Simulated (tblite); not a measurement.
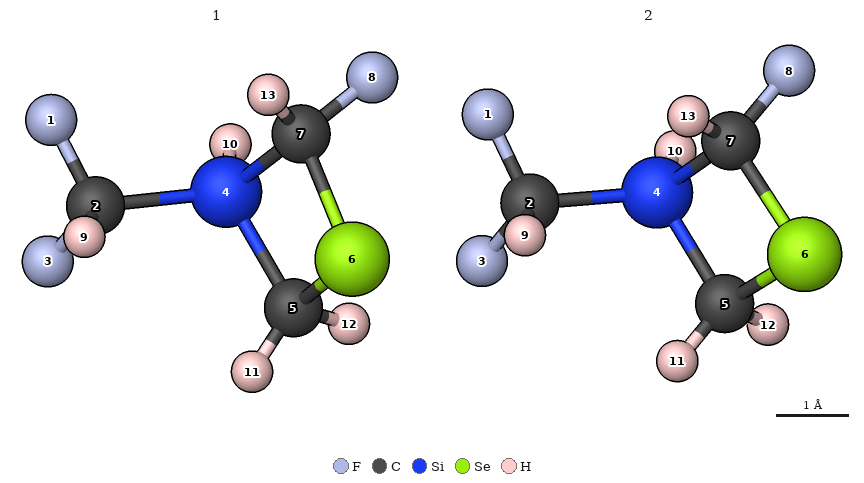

Two geometries of C3H5F3SeSi, drawn at one scale. One is the start of a relaxation, the other its converged end. Style: ball-and-stick. Shown at a tilt.

These are results of tblite, GFN2-xTB geometry optimisation, gas phase, not measurements. 

> Which geometry has the lower energy?

Structure 1 is the relaxed one. H13 moves most after the best rigid fit: 0.35 Å. By element the largest moves are H 0.35 Å, Se 0.34 Å, F 0.23 Å, C 0.10 Å, Si 0.04 Å. Among the contacts that change: Si4–C7 1.858 → 1.933 Å, C2–Si4 1.865 → 1.938 Å, Si4–C5 1.862 → 1.911 Å, C5–Se6 1.952 → 1.999 Å. Among the angles between lasting bonds that change: Si4–C7–H13 113.4° → 121.9°, Si4–C2–H9 109.8° → 116.7°, C5–Si4–H10 114.4° → 120.9°. Over 81 geometry steps the energy falls by 0.450 eV. Cost: 0.92 s on 1 thread of Arm Neoverse N1 (shared host).
